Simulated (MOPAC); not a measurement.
# C3H4O2 (SMILES O=C/C=C\O) at PM6-D3H4

What is the vertical ionisation energy of C3H4O2 at PM6-D3H4? 

Program for the calculation: MOPAC 23.2.5.

8 further runs of the same task are left out: 8 set aside as unsound or not needed.

## Step 1: The structure to begin with

C3H4O2: 9 atoms, total charge 0, spin state singlet. As SMILES, `O=C/C=C\O`. Geometry: optimised at PM6-D3H4. This is one conformer, not always the lowest.

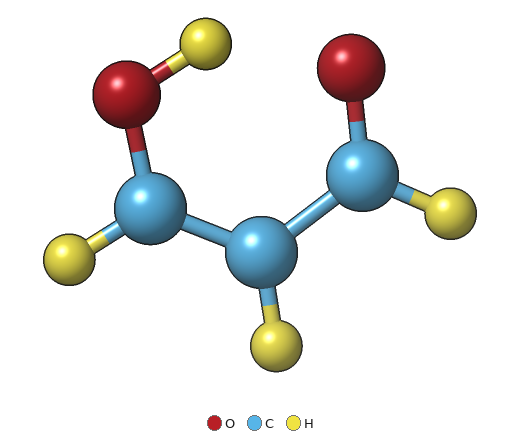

Viewed from a chosen angle; oxygen red, carbon blue, hydrogen yellow.

## Step 2: The harmonic vibrations at PM6-D3H4

c3h4o2.mop

```
THERMO(298,398,100) FORCE SINGLET PM6-D3H4 AUX(PRECISION=6) THREADS=1

O=CC=CO
O     -0.677825 +1     1.610127 +1     0.177576 +1
C      0.479406 +1     1.172382 +1     0.183112 +1
C      0.751082 +1    -0.236977 +1     0.004193 +1
C     -0.266060 +1    -1.126396 +1    -0.175742 +1
O     -1.554385 +1    -0.781014 +1    -0.201273 +1
H      1.322640 +1     1.861185 +1     0.326296 +1
H      1.785001 +1    -0.568032 +1     0.016941 +1
H     -0.157761 +1    -2.204271 +1    -0.317656 +1
H     -1.668649 +1     0.273300 +1    -0.062640 +1
```

Started as:

```console
mopac c3h4o2.mop
```

c3h4o2.out:

```text
MOPAC v23.2.5
PM6-D3H4 CALCULATION RESULTS
[...]
           Empirical Formula: C3 H4 O2  =     9 atoms
      MOLECULAR POINT GROUP   :   Cs
[...]
 DIPOLE           X         Y         Z       TOTAL
 POINT-CHG.     3.126     0.742    -0.001     3.213
 HYBRID        -0.502    -0.113     0.000     0.515
 SUM            2.624     0.629    -0.001     2.698
          GRADIENT NORM =   0.03720
[...]
          ZERO POINT ENERGY      38.507 KCAL/MOL
[...]
 FREQUENCY           244.61         O 1 -- C 2         +38.8% (152.7%)      0.0%
[...]
 FREQUENCY           265.67         C 4 -- O 5         +28.6% (154.0%)      3.0%
[...]
 FREQUENCY          2233.54         O 5 -- H 9         +94.6% ( 95.9%)     92.3%
[...]
 FREQUENCY          2675.45         C 2 -- H 6         +97.5% ( 99.8%)    100.0%
[...]
 FREQUENCY          2721.52         C 4 -- H 8         +96.0% ( 99.2%)    100.0%
[...]
 FREQUENCY          2775.34         C 3 -- H 7         +96.1% ( 99.0%)    100.0%
[...]
   TEMP. (K)   PARTITION FUNCTION   H.O.F.    ENTHALPY  HEAT CAPACITY ENTROPY
                                   KCAL/MOL   CAL/MOLE    CAL/K/MOL  CAL/K/MOL
 298.00  VIB.     0.2917D+01                  1218.2567    10.3050     6.2155
         ROT.     0.6660D+05                   888.2803     2.9808    25.0517
         INT.     0.1943D+06                  2106.5370    13.2858    31.2672
         TRA.     0.5914D+27                  1480.4672     4.9680    38.7392
         TOT.                      -70.549    3587.0041    18.2538    70.0064
 298.00  VIB.     0.2917D+01                  1218.2567    10.3050     6.2155
         ROT.     0.6660D+05                   888.2803     2.9808    25.0517
[...]
           FORCE CONSTANT IN CARTESIAN COORDINATES (Millidynes/A)
    ATOM   CHEMICAL       X               Y               Z
   NUMBER   SYMBOL  FORCE CONSTANT  FORCE CONSTANT  FORCE CONSTANT
      1       O       11.731331        1.525444        0.435030
      2       C       13.005196        8.369825        2.603897
      3       C        9.452373       11.454865        1.985301
      4       C        9.782225       11.489105        2.207012
      5       O        7.701568        4.117079        0.604602
      6       H        1.695287        3.193651        0.338694
      7       H        4.287401        0.846611        0.322311
      8       H        1.552385        3.442193        0.372583
      9       H        2.014771        1.718360        0.320934
[...]
 * JOB ENDED NORMALLY *
[...]
```

Wall time 0.16 s (1 thread of Arm Neoverse N1, shared host).

## Step 3: The doublet cation: the energy at PM6-D3H4

c3h4o2.mop

```
PM6-D3H4 1SCF CHARGE=1 DISP AUX(PRECISION=9) THREADS=1
C3H4O2 energy

O     -0.677825 1     1.610127 1     0.177576 1
C      0.479406 1     1.172382 1     0.183112 1
C      0.751082 1    -0.236977 1     0.004193 1
C     -0.266060 1    -1.126396 1    -0.175742 1
O     -1.554385 1    -0.781014 1    -0.201273 1
H      1.322640 1     1.861185 1     0.326296 1
H      1.785001 1    -0.568032 1     0.016941 1
H     -0.157761 1    -2.204271 1    -0.317656 1
H     -1.668649 1     0.273300 1    -0.062640 1
```

Started as:

```console
mopac c3h4o2.mop
```

c3h4o2.out:

```text
MOPAC v23.2.5
PM6-D3H4 CALCULATION RESULTS
[...]
           Empirical Formula: C3 H4 O2  =     9 atoms
      MOLECULAR POINT GROUP   :   Cs
[...]
     SCF FIELD WAS ACHIEVED
[...]
                              SUM =        154.12109 KCAL/MOL = FINAL HEAT OF FORMATION
          No. OF HYDROGEN BONDS   =          2       (H-bond Energy < -1.0 Kcal/mol)
          TOTAL ENERGY            =       -994.51575 EV
          ELECTRONIC ENERGY       =      -3066.08115 EV
          CORE-CORE REPULSION     =       2071.56540 EV
          COSMO AREA              =        102.39 SQUARE ANGSTROMS
          COSMO VOLUME            =         86.62 CUBIC ANGSTROMS
          IONIZATION POTENTIAL    =         16.218114 EV
          ALPHA SOMO LUMO (EV)    =        -16.563 -7.191
          BETA  SOMO LUMO (EV)    =        -16.218 -9.296
          NO. OF ALPHA ELECTRONS  =         14
          NO. OF BETA  ELECTRONS  =         13
[...]
                             CARTESIAN COORDINATES
   1    O       -0.677825000     1.610127000     0.177576000
   2    C        0.479406000     1.172382000     0.183112000
   3    C        0.751082000    -0.236977000     0.004193000
   4    C       -0.266060000    -1.126396000    -0.175742000
   5    O       -1.554385000    -0.781014000    -0.201273000
   6    H        1.322640000     1.861185000     0.326296000
   7    H        1.785001000    -0.568032000     0.016941000
   8    H       -0.157761000    -2.204271000    -0.317656000
   9    H       -1.668649000     0.273300000    -0.062640000
           Empirical Formula: C3 H4 O2  =     9 atoms
      MOLECULAR POINT GROUP   :   Cs
[...]
              NET ATOMIC CHARGES AND DIPOLE CONTRIBUTIONS
  ATOM NO.   TYPE          CHARGE      No. of ELECS.   s-Pop       p-Pop
    1          O          -0.330952        6.3310     1.86805     4.46291
    2          C           0.333930        3.6661     1.13975     2.52632
    3          C          -0.222617        4.2226     1.17398     3.04863
    4          C           0.274130        3.7259     1.15607     2.56980
    5          O          -0.105987        6.1060     1.84666     4.25933
    6          H           0.195383        0.8046     0.80462
    7          H           0.246776        0.7532     0.75322
    8          H           0.232044        0.7680     0.76796
    9          H           0.377294        0.6227     0.62271
 DIPOLE           X         Y         Z       TOTAL
 POINT-CHG.     3.164    -3.088    -0.245     4.428
 HYBRID        -0.508     0.185    -0.004     0.541
 SUM            2.656    -2.903    -0.248     3.942
[...]
                    (S**2)  =    0.806111
[...]
 * JOB ENDED NORMALLY *
[...]
```

Wall time 0.04 s (1 thread of Arm Neoverse N1, shared host).

## Step 4: What came out

Level: PM6-D3H4.

| quantity | value |
| --- | --- |
| run 2, PM6-D3H4: heat of formation | -70.5 kcal/mol |
| run 2, PM6-D3H4: lowest harmonic wavenumber | 245 cm⁻¹ |
| run 2, PM6-D3H4: highest harmonic wavenumber | 2775 cm⁻¹ |
| run 2, PM6-D3H4: zero-point energy | 161.1 kJ/mol |
| doublet cation: total energy | -36.54778 Eh |
| doublet cation: HOMO energy (over α and β) | -16.22 eV |
| doublet cation: LUMO energy (over α and β) | -9.30 eV |
| doublet cation: dispersion energy | -1.74 kJ/mol |
| doublet cation: heat of formation | 154.1 kcal/mol |
| doublet cation: ⟨S²⟩ | 0.806 |
| vertical ionisation energy (to the doublet cation) | 9.743 eV |

In words: The vertical ionisation energy comes to 9.74 eV (940 kJ/mol). All 21 modes (run 2, PM6-D3H4) are real, so the shape is a minimum at this level.
